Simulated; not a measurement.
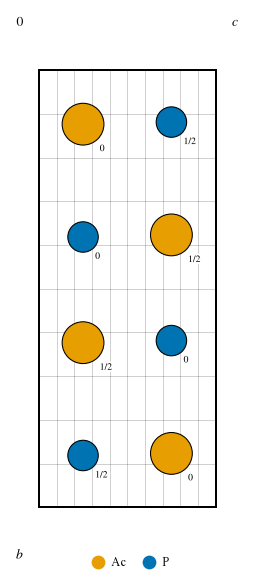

Plan of a unit cell projected along a (b down the page, c across); the numbers are heights as fractions of a, and atoms on the cell's edges are repeated. The grid marks tenths of b and c. Source: the input geometry of an electronic-structure calculation (not necessarily at equilibrium); the starting structure was generated, so it need not be a known form of this composition. The drawing is computed from the coordinates (standard cell, symmetry found to 0.002 Å).

a = 4.077 Å, b = 11.643 Å, c = 4.709 Å, α = 90.00°, β = 90.00°, γ = 90.00°.

### What does the cell contain?

4 Ac, 4 P: AcP, Z = 4.

### Give the fractional coordinates of all atoms, to two places.

```json
{"atom": "Ac", "x": "0.50", "y": "0.62", "z": "0.25"}
{"atom": "Ac", "x": "0.00", "y": "0.88", "z": "0.75"}
{"atom": "P", "x": "0.50", "y": "0.88", "z": "0.25"}
{"atom": "P", "x": "0.00", "y": "0.62", "z": "0.75"}
{"atom": "Ac", "x": "0.00", "y": "0.12", "z": "0.25"}
{"atom": "Ac", "x": "0.50", "y": "0.38", "z": "0.75"}
{"atom": "P", "x": "0.00", "y": "0.38", "z": "0.25"}
{"atom": "P", "x": "0.50", "y": "0.12", "z": "0.75"}
```

Timing: the PBEsol fixed-volume relaxation behind this (4 atoms in its input) was stopped at its time limit after 1.8 min of wall time on 4 threads (processor not recorded). Launch command: `dft run input.yaml --threads 4 --pin off --max-ram 4096MiB --backend cpu --events-out ev --progress --plain --runs-dir out`. The program was a development build.
